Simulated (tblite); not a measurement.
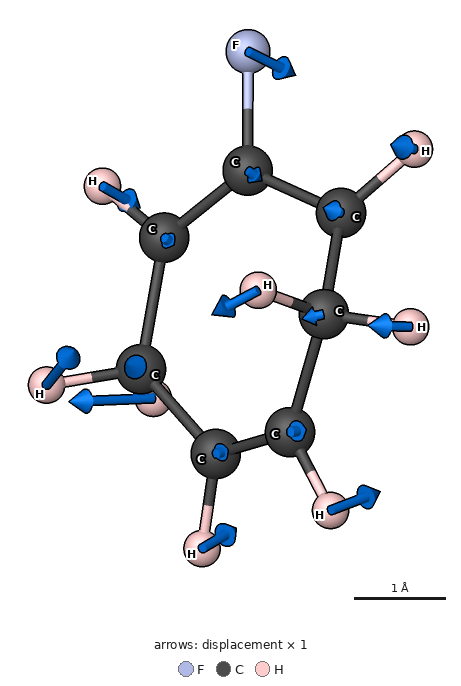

This is a relaxation of C7H8F (multiplicity 2). The starting structure is drawn; blue arrows show the displacements, at their true length. The two geometries are superimposed by the best rigid fit.

The picture is a ball-and-stick view, seen from a free direction.

The calculation used GFN2-xTB geometry optimisation, gas phase in tblite 0.8.0. 

Q: Which element moves most?

A: Hydrogen: up to 1.15 Å, against 0.76 Å for fluorine.

Q: What did the optimiser do to the structure, and how much energy did it gain?

A: The largest moves after the best rigid fit, 1.15 Å, are those of H atoms. By element the largest moves are H 1.15 Å, F 0.76 Å, C 0.40 Å. Some distances before and after: C–C 1.422 → 1.375 Å, C–C 1.348 → 1.375 Å, C–F 1.341 → 1.366 Å, C–C 1.345 → 1.322 Å. Bond angles that change, for instance: C–C–C 120.5° → 110.8°, C–C–C 132.1° → 123.5°, C–C–C 130.8° → 122.3°. After 85 geometry steps the energy has fallen by 9.14 kcal/mol.

The GFN2-xTB geometry optimisation behind this (16 atoms in its input) needed 0.43 s of wall time on one thread of Arm Neoverse V2, with a peak memory of 0.18 GiB. The host was shared with other jobs, which can slow a run.
